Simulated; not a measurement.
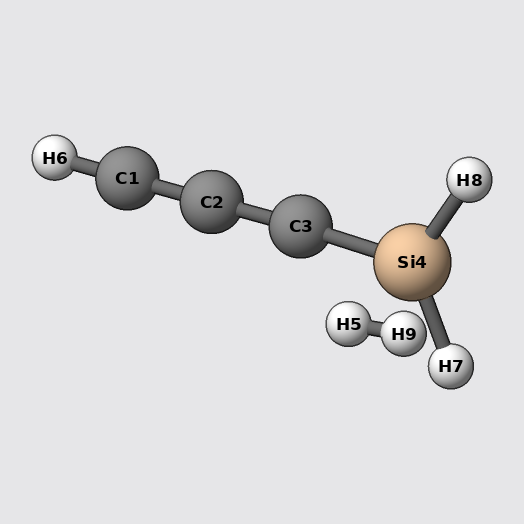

The questions are on Mulliken charges. State: charge +1, singlet. Computed geometry: PBE0-D4/def2-TZVP optimisation. No frequency run is at hand to confirm it as a minimum. Properties computed with RKS PBE0-D4/def2-TZVP.

List the Mulliken charges.

| atom | value (e) |
| --- | --- |
| C1 | 0.04 |
| C2 | −0.05 |
| C3 | 0.05 |
| Si4 | 0.29 |
| H5 | 0.06 |
| H6 | 0.26 |
| H7 | 0.14 |
| H8 | 0.14 |
| H9 | 0.07 |

Mulliken values depend strongly on the basis set and can even reverse the polarity of a bond.

Time and hardware: the PBE0-D4/def2-TZVP run behind this (9 atoms in its input) needed 28 s (wall time) on 2 threads of Arm Neoverse V2. The host was shared, so the time is rough. The program was a development build.
